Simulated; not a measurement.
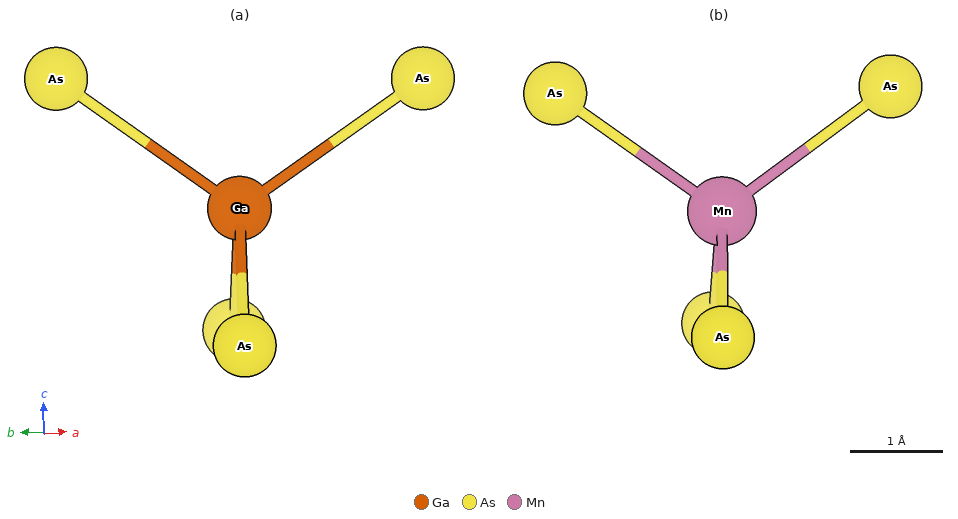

Left: perfect GaAs. Right: the same region with one point defect, after relaxing the atoms in a supercell of 64 sites. Style: ball-and-stick. Shown: the atoms within 3.3 Å of one point, from a free direction.

Computed with DFT, PBEsol, PAW, plane waves. (plane-wave cutoff 420 eV; k-point mesh 1 × 1 × 1; mesh shifted by (0.25, 0.25, 0.25); no spin polarisation) Fermi-Dirac smearing of 0.01 eV. A uniform background neutralises the charged cell. The axes drawn are those of the host's conventional cell.

> What kind of defect was made?

A gallium atom is replaced by manganese.

The charge state of the cell is +4.

> What does the relaxation do around it?

In the host the Ga atom has 4 As at 2.45 Å; the Mn atom ends with 4 As at 2.23 to 2.29 Å. Of the host's atoms, an arsenic atom moves furthest from its site, by 0.28 Å. The Mn atom itself moves 0.06 Å from where it was put.

Limits of the set-up: an element that often carries a moment was run without spin polarisation; the cell is charged, on a uniform background, and energies carry no finite-size correction.

The PBEsol relaxation behind this (64 atoms in its input) took 6.4 s of wall time on one NVIDIA GB200 GPU, with 8 threads of Arm Neoverse V2. The machine was shared, so the time is rough. The program was a development build.
